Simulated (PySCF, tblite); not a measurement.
# C5H10: deprotonation, NMR shifts

Wanted: deprotonation, NMR shifts for C5H10 (`C1CCCC1`).

Computed with tblite 0.8.0 and PySCF 2.14.0 and routines of our own; the level stands in each step. Atoms count from 0.

## Step 1: The starting structure

15 atoms, charge 0, multiplicity 1; geometry from: start built from the parent or by distance geometry.

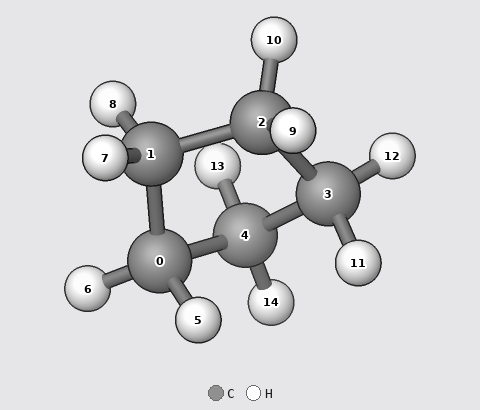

The starting geometry (carbon grey, hydrogen white).

## Step 2: Relaxing the molecule with GFN2-xTB

What the job is given:

```
{"job": {"kind": "relax", "xc": "GFN2-xTB", "basis": "xTB"}, "charge": 0, "multiplicity": 1}
C      0.424000     0.770400     0.893700
C      1.254500    -0.130800     0.013900
C      0.255600    -1.091700    -0.528400
C     -1.127500    -0.473500    -0.301300
C     -0.753600     0.973600    -0.061600
H     -0.046500     0.234200     1.757400
H      0.910800     1.714800     1.164800
H      2.080900    -0.621800     0.604000
H      1.646800     0.511000    -0.787700
H      0.249400    -2.095300    -0.043300
H      0.398600    -1.222300    -1.631600
H     -1.567800    -0.878500     0.672700
H     -1.825700    -0.613000    -1.107200
H     -0.333200     1.349800    -1.035400
H     -1.575000     1.589100     0.346300
```

On the command line:

```console
$ OMP_NUM_THREADS=1 python redox_run.py task.json out
```

This one command runs all jobs of the session in turn.

What it wrote:

```text
step      E/eV     max force
  0    -429.86825    2.578
  1    -430.06201    0.784
  2    -430.10636    0.608
  3    -430.16677    0.441
  4    -430.18652    0.401
  5    -430.21030    0.286
  6    -430.22152    0.285
  7    -430.23075    0.256
  8    -430.23800    0.271
  9    -430.24774    0.255
 10    -430.26074    0.369
 11    -430.27761    0.453
 12    -430.29480    0.389
 13    -430.30680    0.216
 14    -430.31283    0.170
 15    -430.31724    0.185
 16    -430.32119    0.184
 17    -430.32373    0.124
 18    -430.32536    0.087
 19    -430.32671    0.080
 20    -430.32788    0.080
 21    -430.32852    0.052
 22    -430.32876    0.028
 23    -430.32890    0.025
 24    -430.32905    0.026
 25    -430.32916    0.023
 26    -430.32924    0.021
 27    -430.32928    0.022
 28    -430.32932    0.016
 29    -430.32936    0.013
 30    -430.32938    0.011
 31    -430.32939    0.010
```

The steps of the relaxation:

```
step  energy from step 0 (eV)  largest force (eV/Å)
   0                   0.0000                2.5781
   1                  -0.1938                0.7845
   2                  -0.2381                0.6082
   3                  -0.2985                0.4405
   4                  -0.3183                0.4006
   5                  -0.3421                0.2857
   6                  -0.3533                0.2852
   7                  -0.3625                0.2564
   8                  -0.3698                0.2712
   9                  -0.3795                0.2552
  10                  -0.3925                0.3690
  11                  -0.4094                0.4531
  12                  -0.4266                0.3887
  13                  -0.4386                0.2156
  14                  -0.4446                0.1704
  15                  -0.4490                0.1854
  16                  -0.4529                0.1838
  17                  -0.4555                0.1236
  18                  -0.4571                0.0865
  19                  -0.4585                0.0800
  20                  -0.4596                0.0804
  21                  -0.4603                0.0522
  22                  -0.4605                0.0277
  23                  -0.4606                0.0248
  24                  -0.4608                0.0257
  25                  -0.4609                0.0231
  26                  -0.4610                0.0215
  27                  -0.4610                0.0217
  28                  -0.4611                0.0164
  29                  -0.4611                0.0130
  30                  -0.4611                0.0107
  31                  -0.4611                0.0102
```

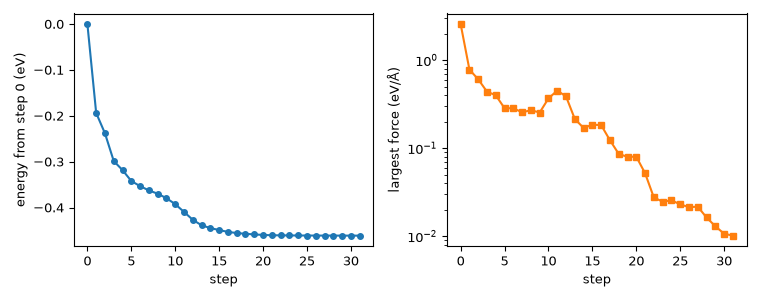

Energy and force, step by step.

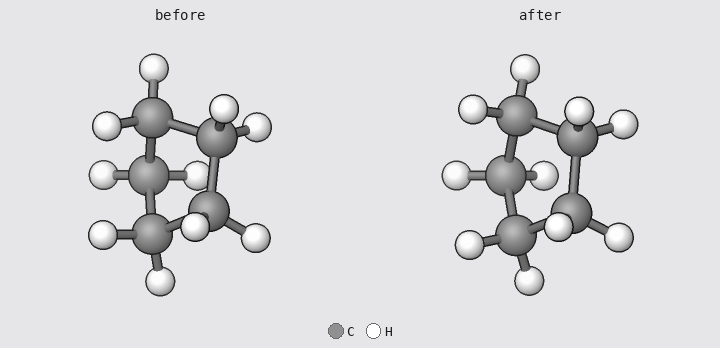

Before and after, at one scale.

Distances of close pairs at the start and the end, largest changes first:

```
  bond  before (Å)  after (Å)  change (Å)
C3–H11       1.143      1.091      -0.052
 C1–C2       1.488      1.539      +0.051
 C1–H7       1.128      1.089      -0.039
C4–H13       1.125      1.091      -0.034
C2–H10       1.120      1.090      -0.031
 C0–H5       1.120      1.091      -0.029
 C2–H9       1.115      1.090      -0.025
 C0–C1       1.509      1.529      +0.020
```

The next job starts from the end point, and lists it.

## Step 3: Vibrational analysis with GFN2-xTB

What the job is given:

```
{"job": {"kind": "ir", "xc": "GFN2-xTB", "basis": "xTB"}, "charge": 0, "multiplicity": 1}
C      0.444359     0.852256     0.837791
C      1.268622    -0.177646     0.064855
C      0.238092    -1.140070    -0.552929
C     -1.136140    -0.476856    -0.357451
C     -0.826334     0.975114     0.004078
H      0.196432     0.468498     1.828859
H      0.968685     1.799479     0.956958
H      1.979916    -0.696453     0.705919
H      1.832294     0.323092    -0.723475
H      0.268127    -2.114958    -0.067129
H      0.448149    -1.295868    -1.610644
H     -1.665555    -0.951351     0.470120
H     -1.761301    -0.556862    -1.245806
H     -0.622181     1.552944    -0.899038
H     -1.641993     1.454661     0.544068
```

What it wrote:

```text
mode    cm-1     km/mol
  1     -16.0      0.00
  2     253.1      0.01
  3     557.3      4.25
  4     613.1      0.17
  5     803.1      2.82
  6     840.5      0.54
  7     876.9      1.55
  8     955.2      0.20
  9     965.5      0.28
 10     980.7      0.92
 11    1000.3      1.68
 12    1030.4      0.66
 13    1101.2      0.02
 14    1126.5      0.09
 15    1163.6      0.00
 16    1191.2      0.32
 17    1206.5      0.56
 18    1218.7      0.06
 19    1239.3      0.57
 20    1296.7      0.07
 21    1307.7      0.20
 22    1323.6      0.06
 23    1324.8      0.72
 24    1325.3      0.83
 25    1484.0      0.03
 26    1488.2      0.03
 27    1498.1      0.13
 28    1498.6      0.09
 29    1516.6      0.18
 30    2971.9      0.22
 31    2972.5      0.14
 32    2984.4      1.04
 33    2986.9     17.91
 34    2999.2     61.34
 35    3001.4      5.45
 36    3005.8    150.04
 37    3009.3    107.15
 38    3010.5    131.59
 39    3014.1     16.11
ZPE 365.810  H(298)-E 381.857  G(298)-E 291.220 kJ/mol  S 304.00 J/(mol K)
```

Hardware: 1 thread of Intel Xeon at 2.70GHz, shared host.

The strongest bands and the atoms that carry them (share of the mass-weighted mode):

```
cm⁻¹  km/mol                                  atoms
 557     4.2    C4 18 %, C0 17 %, H13 13 %, H5 12 %
2987    17.9   H5 32 %, H13 26 %, H9 16 %, H10 16 %
2999    61.3   H14 23 %, H6 13 %, H8 11 %, H11 11 %
3001     5.5   H12 26 %, H9 23 %, H7 21 %, H10 12 %
3006   150.0  H14 32 %, H6 16 %, H10 13 %, H11 12 %
3009   107.2             H6 42 %, H14 24 %, H9 11 %
3010   131.6                      H12 38 %, H7 30 %
3014    16.1   H7 26 %, H9 21 %, H10 20 %, H12 12 %
```

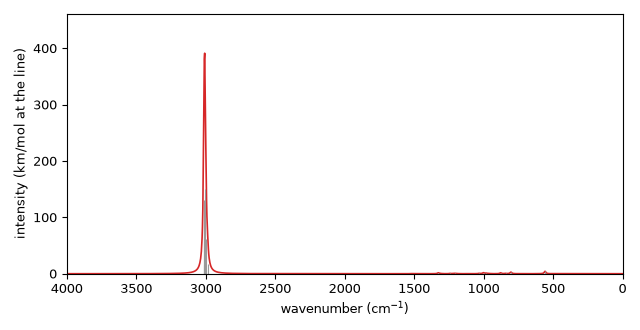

The infrared spectrum from these modes, unscaled. Lines are broadened to a width of 14 cm⁻¹ (Lorentzian).

## Step 4: Relaxing the molecule at PBE0-D3(BJ)/def2-SVP

The job, as its differences from that of step 3:

```diff
@@ -1,2 +1,2 @@
-{"job": {"kind": "ir", "xc": "GFN2-xTB", "basis": "xTB"}, "charge": 0, "multiplicity": 1}
+{"job": {"xc": "PBE0", "basis": "def2-SVP", "d3": "d3bj", "grid": 1, "kind": "geom"}, "charge": 0, "multiplicity": 1}
 C      0.444359     0.852256     0.837791
```

What it wrote:

```text
step   0  E = -196.18312617  max force = 0.010355
step   1  E = -196.18427583  max force = 0.002086
step   2  E = -196.18429116  max force = 0.000108
step   3  E = -196.18428630  max force = 0.000120
step   4  E = -196.18428794  max force = 0.000072
step   5  E = -196.18428910  max force = 0.000041
optimisation converged
```

It took 39 s on 1 thread of Intel Xeon at 2.70GHz, shared host; peak memory 0.5 GiB.

Step by step:

```
step  energy from step 0 (eV)  largest force component (eV/Å)
   0                   0.0000                          0.5325
   1                  -0.0313                          0.1073
   2                  -0.0317                          0.0056
   3                  -0.0316                          0.0062
   4                  -0.0316                          0.0037
   5                  -0.0316                          0.0021
```

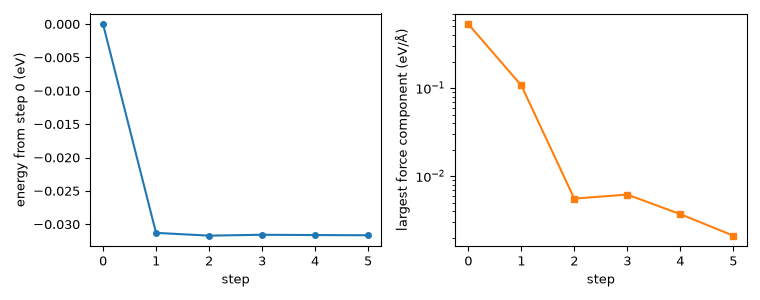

Energy and largest force along the relaxation.

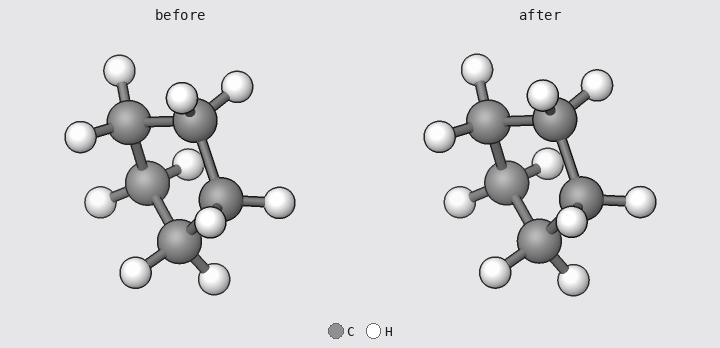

The geometry before (left) and after (right).

Distances of close pairs at the start and the end, largest changes first:

```
  bond  before (Å)  after (Å)  change (Å)
C4–H13       1.091      1.104      +0.013
 C0–H5       1.091      1.104      +0.013
 C0–H6       1.089      1.101      +0.012
C3–H11       1.091      1.103      +0.012
C4–H14       1.089      1.101      +0.011
 C1–H8       1.091      1.102      +0.011
 C1–H7       1.089      1.100      +0.011
C3–H12       1.089      1.100      +0.011
```

The end geometry stands in the next job.

```
                         at the end point                value
rotational constants (GHz, main isotopes)  6.532, 6.521, 3.779
                        dipole moment (D)                 0.01
```

## Step 5: Harmonic vibrations (C5H10): PBE0-D3(BJ)/def2-SVP

What the job is given:

```
{"job": {"xc": "PBE0", "basis": "def2-SVP", "d3": "d3bj", "grid": 2, "kind": "hessian"}, "charge": 0, "multiplicity": 1}
C      0.441177     0.851711     0.843452
C      1.272644    -0.170593     0.063746
C      0.244519    -1.140668    -0.562345
C     -1.136656    -0.480712    -0.360229
C     -0.832711     0.971402     0.012348
H      0.191520     0.456719     1.843797
H      0.962696     1.809375     0.994615
H      2.016328    -0.683277     0.692231
H      1.835977     0.346170    -0.730253
H      0.281096    -2.133513    -0.088850
H      0.459117    -1.302241    -1.629790
H     -1.667539    -0.965701     0.475529
H     -1.788520    -0.571823    -1.242168
H     -0.626842     1.562696    -0.897317
H     -1.661262     1.467423     0.541001
```

What it wrote:

```text
coarse grid: 11632 points
cycle   1  E = -196.1192410048  dE =  3.457e-01  |g| = 3.364e-01  |ddm| = 3.701e+00
cycle   2  E = -196.1079625106  dE =  1.128e-02  |g| = 4.122e-01  |ddm| = 8.377e-01
cycle   3  E = -196.1529196513  dE = -4.496e-02  |g| = 2.662e-02  |ddm| = 4.480e-01
cycle   4  E = -196.1530725690  dE = -1.529e-04  |g| = 5.047e-03  |ddm| = 3.761e-02
cycle   5  E = -196.1530788497  dE = -6.281e-06  |g| = 4.947e-04  |ddm| = 1.032e-02
final grid: 109760 points
cycle   6  E = -196.1843403102  dE = -2.520e-05  |g| = 7.594e-03  |ddm| = 3.150e-02
cycle   7  E = -196.1843314398  dE =  8.870e-06  |g| = 9.687e-03  |ddm| = 1.725e-02
cycle   8  E = -196.1843558362  dE = -2.440e-05  |g| = 2.849e-04  |ddm| = 9.790e-03
cycle   9  E = -196.1843558556  dE = -1.940e-08  |g| = 3.525e-05  |ddm| = 4.758e-04
cycle  10  E = -196.1843558558  dE = -2.362e-10  |g| = 1.552e-05  |ddm| = 7.308e-05
cycle  11  E = -196.1843558559  dE = -5.946e-11  |g| = 1.496e-06  |ddm| = 1.609e-05
converged SCF energy = -196.1843558559

mode    cm-1
  1      -9.5
  2     277.2
  3     546.1
  4     615.7
  5     762.6
  6     825.9
  7     878.7
  8     910.8
  9     923.7
 10     933.8
 11     965.7
 12     997.9
 13    1050.5
 14    1074.0
 15    1191.2
 16    1196.4
 17    1227.9
 18    1233.1
 19    1273.4
 20    1289.2
 21    1317.0
 22    1342.8
 23    1344.4
 24    1345.9
 25    1453.0
 26    1460.5
 27    1467.0
 28    1467.6
 29    1495.2
 30    3054.7
 31    3058.0
 32    3067.0
 33    3069.0
 34    3083.8
 35    3118.0
 36    3124.3
 37    3129.1
 38    3130.7
 39    3142.3
ZPE 369.967  H(298)-E 386.121  G(298)-E 294.805 kJ/mol  S 306.27 J/(mol K)
```

Wall time 6.3 min (1 thread of Intel Xeon at 2.70GHz, shared host); peak memory 1.7 GiB.

Zero-point energy 369.97 kJ/mol (xTB gave 365.81).

## Step 6: Single point (C5H10): wB97X-D3(BJ)/ma-def2-SVP

Geometry: PBE0-D3(BJ)/def2-SVP.

The job, as its differences from that of step 5:

```diff
@@ -1,2 +1,2 @@
-{"job": {"xc": "PBE0", "basis": "def2-SVP", "d3": "d3bj", "grid": 2, "kind": "hessian"}, "charge": 0, "multiplicity": 1}
+{"job": {"kind": "sp", "xc": "wB97X", "basis": "ma-def2-SVP", "d3": "d3bj", "grid": 2}, "charge": 0, "multiplicity": 1}
 C      0.441177     0.851711     0.843452
```

What it wrote:

```text
coarse grid: 11632 points
cycle   1  E = -196.5037446017  dE =  6.717e-01  |g| = 1.812e-01  |ddm| = 4.043e+00
cycle   2  E = -196.5145509829  dE = -1.081e-02  |g| = 6.703e-02  |ddm| = 3.616e-01
cycle   3  E = -196.5155005193  dE = -9.495e-04  |g| = 3.928e-02  |ddm| = 1.154e-01
cycle   4  E = -196.5159022516  dE = -4.017e-04  |g| = 1.769e-03  |ddm| = 5.861e-02
cycle   5  E = -196.5159039563  dE = -1.705e-06  |g| = 4.072e-04  |ddm| = 8.156e-03
final grid: 109760 points
cycle   6  E = -196.5398093515  dE = -1.678e-05  |g| = 2.063e-03  |ddm| = 3.306e-02
cycle   7  E = -196.5398099308  dE = -5.792e-07  |g| = 1.550e-03  |ddm| = 6.003e-03
cycle   8  E = -196.5398105164  dE = -5.857e-07  |g| = 1.281e-04  |ddm| = 1.948e-03
cycle   9  E = -196.5398105224  dE = -5.911e-09  |g| = 1.713e-05  |ddm| = 4.393e-04
converged SCF energy = -196.5398105224
```

Run time: 8.4 s. Hardware: 1 thread of Intel Xeon at 2.70GHz, shared host; peak memory 0.6 GiB.

(Part 1 of 3 ends here.)
